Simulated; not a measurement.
# Geometry relaxation of TiBr$_{4}$

- system: TiBr$_{4}$, SMILES [Br][Ti]([Br])([Br])[Br]
- method: HF/STO-3G, RHF

The geometry comes from this level: PBE0-D4/def2-TZVP. Figures and captions count atoms from 1; the log counts them from 0 in places.

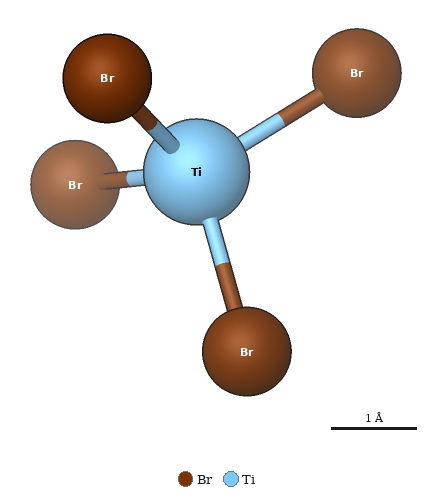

**Figure 1.** The input geometry (ball-and-stick view, seen at a tilt). Sticks mark near contacts. Bond lengths as drawn: Br–Ti 2.31 Å.

Summary

| quantity | value |
| --- | --- |
| outcome | converged |
| total energy | −11018.899297 hartree |
| basis functions | 90 |
| largest force | 0.000 eV/Å |
| SCF solution under orbital rotations | stable |
| HOMO | −9.02 eV |
| LUMO | 5.49 eV |
| dipole moment | 0.00 D |
| hardware | 1 thread of AMD EPYC (Zen 3), 189 GiB of memory available, shared host |
| wall time | 62 s |
| peak memory | 0.31 GiB |

Input
```yaml
basis:
  gaussian: {orbitals: STO-3G}
crystal:
  periodic: [false, false, false]
  atoms:
    - {symbol: Br, position_ang: [-1.079140, 0.019370, 2.047290]}
    - {symbol: Ti, position_ang: [-0.000000, -0.000000, 0.000000]}
    - {symbol: Br, position_ang: [1.958930, -1.220370, 0.172010]}
    - {symbol: Br, position_ang: [-1.376050, -0.969680, -1.588240]}
    - {symbol: Br, position_ang: [0.496260, 2.170670, -0.631060]}
relax: {f_tol: 0.002}
hamiltonian: {xc: hf}
output: {orbitals: {seedname: orbitals}}
```

Launch command:
```bash
dft run input.yaml --threads 1 --pin off --max-ram 3480MiB --events-out events.jsonl --progress --plain --runs-dir runs
```

The program's output
```
The last accepted step is kept in runs//last_step.txt (removed where the run ends without a failure and the disk answers)
Functional definition: HF
  name "HF"
  exchange = exact_x
  correlation = 0
983 factors; integrals over basis functions are off by at most 4.4e-5 eV
mean field evaluation 1: about -299831.5901 eV, gradient 4.3e1 eV
mean field evaluation 2: about -299831.6014 eV, gradient 4.3e1 eV
mean field evaluation 4: about -299839.4702 eV, gradient 1.3e0 eV
mean field evaluation 8: about -299839.4828 eV, gradient 9.7e-3 eV
mean field -299839.48279389 eV, -11018.8977541744 hartree, gradient 2.5e-5 eV, S^2 0.000000; 0 other end points of the search recorded, 0 dependent functions left out
the calculation of the forces begins
reference -299839.48279389 eV, -11018.8977541744 hartree; 81, 81 occupied and 9, 9 virtual orbitals, 983 factors
relax step   1: F+E_penalty+E_count = -299839.48279389 eV  Δ(F+E_penalty+E_count) = +0.000e0 eV  max|allowed force component| = 6.713e-1 eV/Å  Δτ_max = 0.0000 Å  (28 SCF iters, accepted)
these checks for a lower state are left out or cut short: starts, cluster_reference, orbital_swaps, neighbouring_geometries, increment
983 factors; integrals over basis functions are off by at most 4.6e-5 eV
mean field evaluation 16: about -299839.4840 eV, gradient 8.1e-6 eV
mean field -299839.48396530 eV, -11018.8977972229 hartree, gradient 8.1e-6 eV, S^2 0.000000; 0 other end points of the search recorded, 0 dependent functions left out
the calculation of the forces begins
reference -299839.48396530 eV, -11018.8977972229 hartree; 81, 81 occupied and 9, 9 virtual orbitals, 983 factors
relax step   2: F+E_penalty+E_count = -299839.48396530 eV  Δ(F+E_penalty+E_count) = -1.171e-3 eV  max|allowed force component| = 7.062e-1 eV/Å  Δτ_max = 0.0564 Å  (28 SCF iters, accepted)
these checks for a lower state are left out or cut short: starts, cluster_reference, orbital_swaps, neighbouring_geometries, increment
983 factors; integrals over basis functions are off by at most 4.5e-5 eV
mean field -299839.52473727 eV, -11018.8992955651 hartree, gradient 8.6e-6 eV, S^2 0.000000; 0 other end points of the search recorded, 0 dependent functions left out
the calculation of the forces begins
reference -299839.52473727 eV, -11018.8992955651 hartree; 81, 81 occupied and 9, 9 virtual orbitals, 983 factors
relax step   3: F+E_penalty+E_count = -299839.52473727 eV  Δ(F+E_penalty+E_count) = -4.077e-2 eV  max|allowed force component| = 2.369e-2 eV/Å  Δτ_max = 0.0266 Å  (28 SCF iters, accepted)
these checks for a lower state are left out or cut short: starts, cluster_reference, orbital_swaps, neighbouring_geometries, increment
983 factors; integrals over basis functions are off by at most 4.5e-5 eV
mean field -299839.52478297 eV, -11018.8992972448 hartree, gradient 8.6e-6 eV, S^2 0.000000; 0 other end points of the search recorded, 0 dependent functions left out
the calculation of the forces begins
reference -299839.52478297 eV, -11018.8992972448 hartree; 81, 81 occupied and 9, 9 virtual orbitals, 983 factors
relax step   4: F+E_penalty+E_count = -299839.52478297 eV  Δ(F+E_penalty+E_count) = -4.571e-5 eV  max|allowed force component| = 6.000e-3 eV/Å  Δτ_max = 0.0012 Å  (23 SCF iters, accepted)
these checks for a lower state are left out or cut short: starts, cluster_reference, orbital_swaps, neighbouring_geometries, increment
983 factors; integrals over basis functions are off by at most 4.5e-5 eV
mean field evaluation 32: about -299839.5248 eV, gradient 8.6e-6 eV
mean field -299839.52478611 eV, -11018.8992973602 hartree, gradient 8.6e-6 eV, S^2 0.000000; 0 other end points of the search recorded, 0 dependent functions left out
the calculation of the forces begins
reference -299839.52478611 eV, -11018.8992973602 hartree; 81, 81 occupied and 9, 9 virtual orbitals, 983 factors
relax step   5: F+E_penalty+E_count = -299839.52478611 eV  Δ(F+E_penalty+E_count) = -3.140e-6 eV  max|allowed force component| = 1.536e-6 eV/Å  Δτ_max = 0.0002 Å  (23 SCF iters, accepted)
```

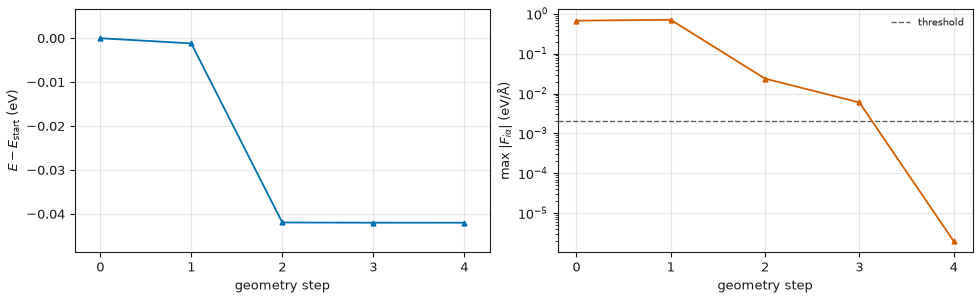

**Figure 2.** Progress of the relaxation, step by step (the first geometry is step 0 here and step 1 in the log).

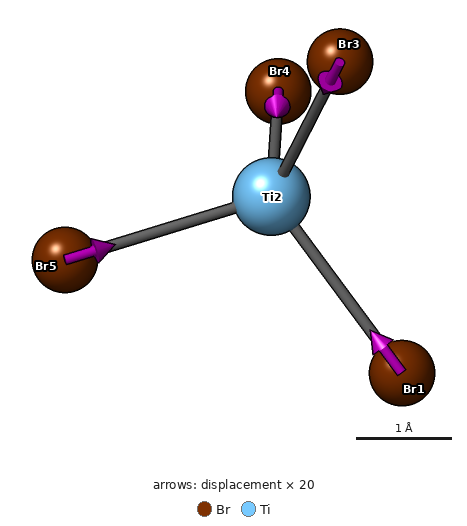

**Figure 3.** The starting structure with the displacements as pink arrows, magnified 20 times (ball-and-stick view, seen at a tilt). The two geometries are laid on each other by the best rigid fit. The largest moves after the best rigid fit, 0.029 Å, are those of Br1, Br3, Br4 and Br5. Ti stays in place. Among the contacts that change: Br1–Ti2 2.314 → 2.286 Å. After 4 geometry steps the energy has fallen by 0.042 eV. The largest force component goes from 0.67 to under 0.0001 eV/Å. (Atoms are counted from 1 in the order of the input.)

```
983 factors; integrals over basis functions are off by at most 4.5e-5 eV
mean field -299839.52478611 eV, -11018.8992973602 hartree, gradient 8.6e-6 eV, S^2 0.000000; 1 other end points of the search recorded, 0 dependent functions left out
the calculation of the forces begins
reference -299839.52478611 eV, -11018.8992973602 hartree; 81, 81 occupied and 9, 9 virtual orbitals, 983 factors
Total energy: -299839.52478611 eV, -11018.8992973602 hartree
Atom 0 at    -1.065681     0.019130     2.021763 Å, force    -0.000001     0.000000     0.000001 eV/Å
Atom 1 at     0.000000    -0.000001    -0.000001 Å, force     0.000000    -0.000000    -0.000000 eV/Å
Atom 2 at     1.934508    -1.205156     0.169871 Å, force     0.000002    -0.000001     0.000000 eV/Å
Atom 3 at    -1.358896    -0.957587    -1.568441 Å, force    -0.000001    -0.000001    -0.000001 eV/Å
Atom 4 at     0.490068     2.143604    -0.623191 Å, force     0.000000     0.000002    -0.000000 eV/Å
Dipole moment:    -0.000000     0.000000     0.000000 e Å
```

Trajectory as extended XYZ (Å, eV, eV/Å), 5 frames, from step=1 to step=5
```
5
Properties=species:S:1:pos:R:3:forces:R:3 step=1 energy=-299839.48279
Br   -1.0791    0.0194    2.0473    0.3337  -0.0060  -0.6331
Ti    0.0000    0.0000    0.0000    0.0000   0.0001   0.0000
Br    1.9589   -1.2204    0.1720   -0.6057   0.3774  -0.0532
Br   -1.3760   -0.9697   -1.5882    0.4255   0.2999   0.4911
Br    0.4963    2.1707   -0.6311   -0.1535  -0.6713   0.1952
5
Properties=species:S:1:pos:R:3:forces:R:3 step=2 energy=-299839.48397
Br   -1.0528    0.0189    1.9974   -0.3511   0.0063   0.6661
Ti    0.0000    0.0000    0.0000    0.0000  -0.0001   0.0000
Br    1.9112   -1.1906    0.1678    0.6373  -0.3970   0.0559
Br   -1.3425   -0.9460   -1.5495   -0.4476  -0.3155  -0.5167
Br    0.4842    2.1178   -0.6157    0.1615   0.7062  -0.2053
5
Properties=species:S:1:pos:R:3:forces:R:3 step=3 energy=-299839.52474
Br   -1.0652    0.0191    2.0209   -0.0118   0.0002   0.0223
Ti    0.0000    0.0000    0.0000    0.0000   0.0000   0.0000
Br    1.9337   -1.2046    0.1698    0.0214  -0.0133   0.0019
Br   -1.3583   -0.9572   -1.5678   -0.0150  -0.0106  -0.0173
Br    0.4899    2.1427   -0.6229    0.0054   0.0237  -0.0069
5
Properties=species:S:1:pos:R:3:forces:R:3 step=4 energy=-299839.52478
Br   -1.0658    0.0191    2.0220    0.0030  -0.0001  -0.0057
Ti    0.0000    0.0000    0.0000    0.0000   0.0000   0.0000
Br    1.9347   -1.2053    0.1699   -0.0054   0.0034  -0.0005
Br   -1.3590   -0.9577   -1.5686    0.0038   0.0027   0.0044
Br    0.4901    2.1438   -0.6233   -0.0014  -0.0060   0.0017
5
Properties=species:S:1:pos:R:3:forces:R:3 step=5 energy=-299839.52479
Br   -1.0657    0.0191    2.0218    0.0000   0.0000   0.0000
Ti    0.0000    0.0000    0.0000    0.0000   0.0000   0.0000
Br    1.9345   -1.2052    0.1699    0.0000   0.0000   0.0000
Br   -1.3589   -0.9576   -1.5684    0.0000   0.0000   0.0000
Br    0.4901    2.1436   -0.6232    0.0000   0.0000   0.0000
```

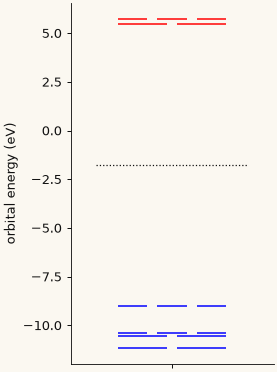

**Figure 4.** Orbital energies near the frontier; the dotted line parts filled from empty levels, and levels within 0.02 eV of each other stand side by side. Highest filled −9.02 eV, lowest empty 5.49 eV, 14.51 eV apart.

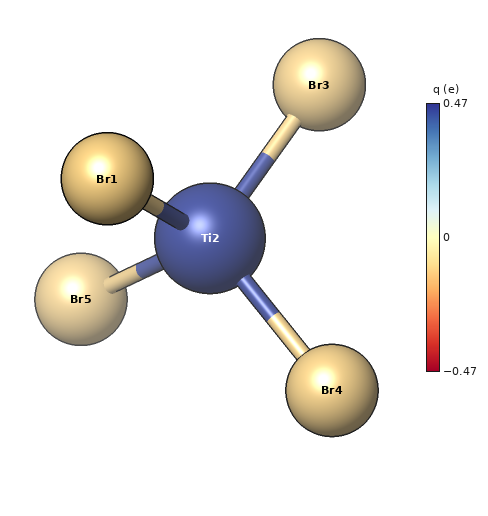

**Figure 5.** Mulliken charges, as the colour of each atom (ball-and-stick view, seen at a tilt; atoms are numbered from 1 in the order of the input). By element: Br −0.11 and Ti +0.45 e.
